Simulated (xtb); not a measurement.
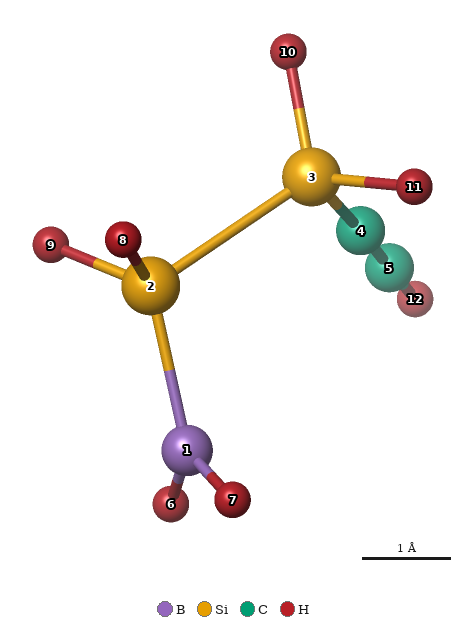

The structure as given in the input (ball-and-stick view, seen at a tilt; atoms are numbered from 1 in the order of the input).

Energy and gradient calculation, with input and output: C₂H₇BSi₂

The run: energy and gradient calculation of C₂H₇BSi₂, SMILES B[SiH2][SiH2]C#C. Method and program: GFN-FF (xtb 6.7.1).

The geometry comes from this level: GFN2-xTB.

**Input file (struc.tmol)**
```
$coord
     -3.625193905698      0.158680302685      2.100600662873  b
     -0.221834949770     -0.994014838814      2.767787368433  si
      1.929183606108     -1.531641921270     -1.057358458512  si
      1.642871200966      1.370221515705     -2.986920009845  c
      1.423209436239      3.293055642034     -4.177693132755  c
     -4.101442683627      2.311607481948      1.907867495422  h
     -5.281160908708     -1.261921311503      1.728286821799  h
      0.027703384987     -3.445499848508      4.080107675680  h
      1.384753509603      0.681548624108      4.313658927422  h
      4.656852088915     -1.980924307400     -0.798333698609  h
      0.909978718052     -3.572697313956     -2.646712615628  h
      1.255080502931      4.971585974972     -5.231272139018  h
$end
```

**File detailed.inp**
```
$chrg 0
$spin 0
$end
```

Command:
```bash
xtb struc.tmol --gff --input detailed.inp --grad > struc.out
```

**What the program printed**
```
* xtb version 6.7.1
   ID    Z sym.   atoms
    1    5 b      1
    2   14 si     2, 3
    3    6 c      4, 5
    4    1 h      6-12

           -------------------------------------------------
          |                Calculation Setup                |
           -------------------------------------------------

          program call               : xtb struc.tmol --gff --input detailed.inp --grad
          coordinate file            : struc.tmol
          omp threads                :                     1

          ==================== Thresholds ====================
          CN  :   150.00000
          rep :   500.00000
          disp:  2500.00000
          HB1 :   250.00000
          HB2 :   450.00000

          Pauling EN used:
          Z : 1  EN :  2.20
          Z : 5  EN :  2.04
          Z : 6  EN :  2.55
          Z :14  EN :  1.90
          electric field strengths (au): 0.000

           -------------------------------------------------
          |           Force Field Initialization            |
           -------------------------------------------------

          distances ...
          ----------------------------------------
          generating topology and atomic info file ...
          pair mat ...
          computing topology distances matrix with Floyd-Warshall algo ...
          making topology EEQ charges ...
          #fragments for EEQ constrain: 1
          ----------------------------------------
          generating topology and atomic info file ...
          pair mat ...
          computing topology distances matrix with Floyd-Warshall algo ...
          making topology EEQ charges ...
          #fragments for EEQ constrain: 1
          rings ...
          # BATM   62
          # H in HB   7

  atom   neighbors  erfCN metchar sp-hybrid imet pi  qest     coordinates
    1  b       3    2.75   0.03         2    0    0  -0.097   -3.625194    0.158680    2.100601
    2  si      4    3.43   0.05         3    0    0   0.045   -0.221835   -0.994015    2.767787
    3  si      4    3.44   0.04         3    0    0   0.046    1.929184   -1.531642   -1.057358
    4  c       2    1.92   0.00         1    0    1  -0.050    1.642871    1.370222   -2.986920
    5  c       2    1.92   0.00         1    0    1  -0.057    1.423209    3.293056   -4.177693
    6  h       1    0.96   0.01         0    0    0   0.036   -4.101443    2.311607    1.907867
    7  h       1    0.96   0.01         0    0    0   0.036   -5.281161   -1.261921    1.728287
    8  h       1    0.96   0.01         0    0    0   0.000    0.027703   -3.445500    4.080108
    9  h       1    0.96   0.01         0    0    0   0.000    1.384754    0.681549    4.313659
   10  h       1    0.96   0.01         0    0    0   0.001    4.656852   -1.980924   -0.798334
   11  h       1    0.96   0.01         0    0    0   0.001    0.909979   -3.572697   -2.646713
   12  h       1    0.98   0.00         0    0    0   0.039    1.255081    4.971586   -5.231272

          #atoms :   12
          #bonds :   11
          #angl  :   17
          #tors  :   15
          #nmol  :   1
          #optfrag :   1
           -------------------------------------------------
          |                   G F N - F F                   |
          |          A general generic force-field          |
          |                  Version 1.0.3                  |
           -------------------------------------------------
          Number of HB bonds (bound hydrogen)     162
          Number of HB bonds (unbound hydrogen)   48
          Number of XB bonds                      0

 E+G (total)                   0 d,  0 h,  0 min,  0.000 sec
 distance/D3 list               ...        0 min,  0.000 sec (  0.701%)
 non bonded repulsion           ...        0 min,  0.000 sec ( 15.428%)
 dCN                            ...        0 min,  0.000 sec (  4.189%)
 EEQ energy and q               ...        0 min,  0.000 sec ( 10.278%)
 D3                             ...        0 min,  0.000 sec ( 12.251%)
 EEQ gradient                   ...        0 min,  0.000 sec (  2.521%)
 bonds                          ...        0 min,  0.000 sec (  7.261%)
 bend and torsion               ...        0 min,  0.000 sec ( 13.649%)
 bonded ATM                     ...        0 min,  0.000 sec (  6.169%)
 HB/XB (incl list setup)        ...        0 min,  0.000 sec ( 23.184%)

         :::::::::::::::::::::::::::::::::::::::::::::::::::::
         ::                     SUMMARY                     ::
         :::::::::::::::::::::::::::::::::::::::::::::::::::::
         :: total energy              -1.596193930799 Eh    ::
         :: gradient norm              0.055112294860 Eh/a0 ::
         ::.................................................::
         :: bond energy               -1.667285143258 Eh    ::
         :: angle energy               0.012336765051 Eh    ::
         :: torsion energy             0.000043946899 Eh    ::
         :: repulsion energy           0.069155070775 Eh    ::
         :: electrostat energy        -0.004075508434 Eh    ::
         :: dispersion energy         -0.006391744274 Eh    ::
         :: HB energy                 -0.000000000230 Eh    ::
         :: XB energy                  0.000000000000 Eh    ::
         :: bonded atm energy          0.000022682671 Eh    ::
         :: external energy            0.000000000000 Eh    ::
         :: add. restraining           0.000000000000 Eh    ::
         :: total charge               0.000000000000 e     ::
         :::::::::::::::::::::::::::::::::::::::::::::::::::::

           -------------------------------------------------
          |                Property Printout                |
           -------------------------------------------------

molecular dipole:
                 x           y           z       tot (Debye)
 q only:       -0.026      -0.125       0.150       0.501

           -------------------------------------------------
          | TOTAL ENERGY               -1.596193930799 Eh   |
          | GRADIENT NORM               0.055112294860 Eh/α |
           -------------------------------------------------
########################################################################
[WARNING] Runtime exception occurred
-1- gfnff_setup: Could not read topology file.
########################################################################

------------------------------------------------------------------------
------------------------------------------------------------------------
 total:
 *  cpu-time:     0 d,  0 h,  0 min,  0.002 sec
 * ratio c/w:     0.999 speedup
 SCF:
 *  cpu-time:     0 d,  0 h,  0 min,  0.000 sec
 * ratio c/w:     1.003 speedup
```

**Summary**

- outcome: converged
- total energy: −1.596194 hartree
- dispersion energy: −0.006392 hartree
- largest force: 2.151 eV/Å
- dipole moment: 0.50 D
- hardware: 1 thread of Intel Xeon (Granite Rapids), 64 GiB of memory available, shared host
- peak memory: 0.069 GiB
